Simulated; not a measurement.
# Run report: AlH₃, single-point calculation

- system: AlH₃
- method: HSE06/6-311+G**, RKS, dispersion D3(BJ)

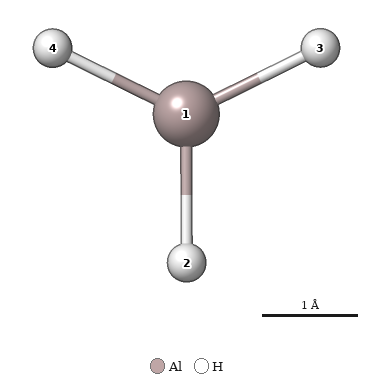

*The structure (ball-and-stick view, seen on its broad side; atoms are numbered from 1 in the order of the input). Sticks mark near contacts.*

Bond lengths as drawn: Al–H 1.57 to 1.58 Å.

The input
```yaml
crystal:
  periodic: [false, false, false]
  atoms:
    - {symbol: Al, position_ang: [0.461070, -0.463990, 0.263150]}
    - {symbol: H, position_ang: [1.099570, 0.245010, 1.505930]}
    - {symbol: H, position_ang: [-0.727650, -1.454720, 0.574310]}
    - {symbol: H, position_ang: [1.293020, -0.383080, -1.075750]}
basis:
  gaussian:
    orbitals: 6-311+G_st__st_.json
    ghost_atoms: [{symbol: C, position_ang: [-0.952590, 0.337360, -0.947290]}, {symbol: S, position_ang: [-1.173430, 1.719410, -0.320350]}]
hamiltonian: {xc: {name: HSE06}, dispersion: d3bj}
```

Run on 1 thread of Intel Xeon @ 2.50GHz (Skylake/Cascade Lake), 189 GiB of memory available, shared host.

Command:
```bash
dft run molecule.yaml --threads 1 --pin off --max-ram 2610MiB --events-out events.jsonl --progress --plain --runs-dir runs
```

Log
```
Functional definition: HSE06
  name "HSE06"
  parameter a = 0.25
  parameter omega = 0.11/bohr
  exchange = pbe_x - a*pbe_x_sr(omega) + a*exact_x_sr(omega)
  correlation = pbe_c
722 factors; their error is unknown
75 factors; integrals over basis functions are off by at most 1.7e-5 eV
mean field evaluation 1: about -6640.8557 eV, gradient 1.2e1 eV
mean field evaluation 2: about -6641.3490 eV, gradient 3.3e0 eV
mean field evaluation 4: about -6641.3972 eV, gradient 6.1e-2 eV
mean field evaluation 8: about -6641.4029 eV, gradient 2.3e-4 eV
mean field -6641.40286586 eV, -244.0670536157 hartree, gradient 2.0e-5 eV, S^2 0.000000; 0 other end points of the search recorded, 0 dependent functions left out
reference -6641.40294096 eV, -244.0670563756 hartree; 8, 8 occupied and 94, 94 virtual orbitals, 722 factors
Total energy: -6641.42186411 eV, -244.0677517885 hartree
```

Key numbers

```json
{"quantity": "outcome", "value": "converged"}
{"quantity": "total energy", "value": "−244.067752 hartree"}
{"quantity": "SCF energy", "value": "−244.067056 hartree"}
{"quantity": "dispersion energy", "value": "−0.000695 hartree"}
{"quantity": "basis functions", "value": "102"}
{"quantity": "SCF solution under orbital rotations", "value": "stable"}
{"quantity": "wall time", "value": "3.9 s"}
{"quantity": "peak memory", "value": "0.16 GiB"}
```
